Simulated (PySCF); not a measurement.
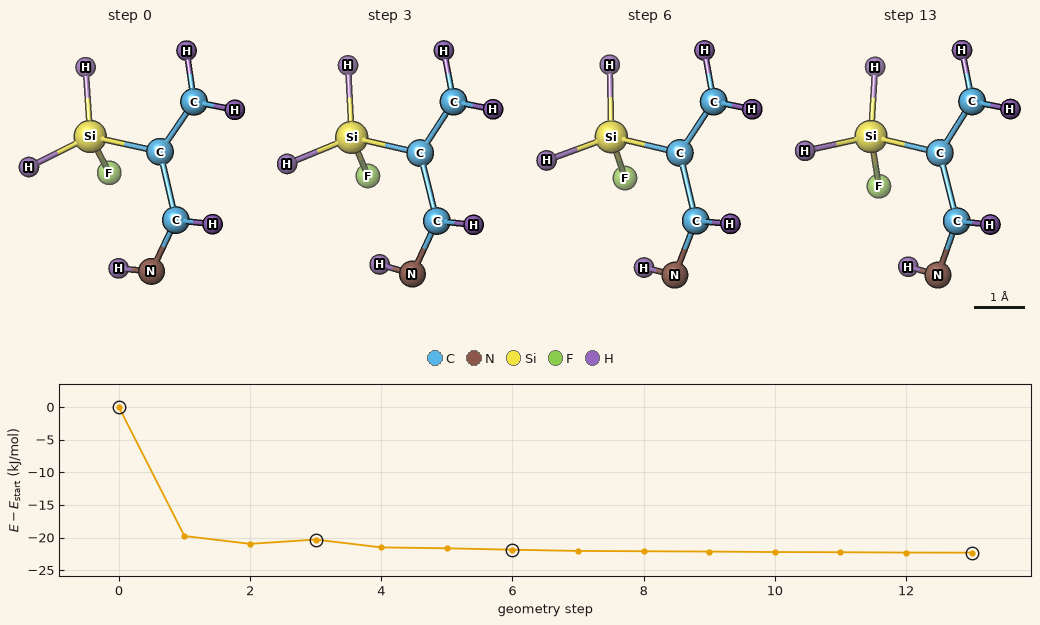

Frames of a relaxation of C3H6FNSi, marked on the history of the run. The picture is a ball-and-stick view, seen from a free direction.

The start comes from GFN2-xTB. Its atoms were then displaced at random by about 0.01 Å.

All numbers below come from PBE0-D3(BJ)/def2-SVP geometry optimisation, gas phase in PySCF. 

> Describe the path.

An H atom moves most after the best rigid fit: 0.38 Å. By element the largest moves are H 0.38 Å, F 0.36 Å, N 0.18 Å, C 0.05 Å, Si 0.02 Å. Near-neighbour distances that change, for instance: H–Si 1.444 → 1.489 Å, C–H 1.067 → 1.106 Å, C–N 1.238 → 1.270 Å, C–C 1.318 → 1.345 Å. Among the angles between lasting bonds that change: C–N–H 119.5° → 111.4°, F–Si–H 104.0° → 109.1°, H–Si–H 115.4° → 111.3°. The energy falls by 22.3 kJ/mol in 13 geometry steps. Cost: 74 s on 1 thread of Arm Neoverse V1, on a shared host. From step 0 to 3: H atoms move most (0.09 Å), energy −20.3 kJ/mol. From step 3 to 6: an H atom moves most (0.13 Å), energy −1.55 kJ/mol. From step 6 to 13: the F atom moves most (0.23 Å), energy −0.45 kJ/mol.
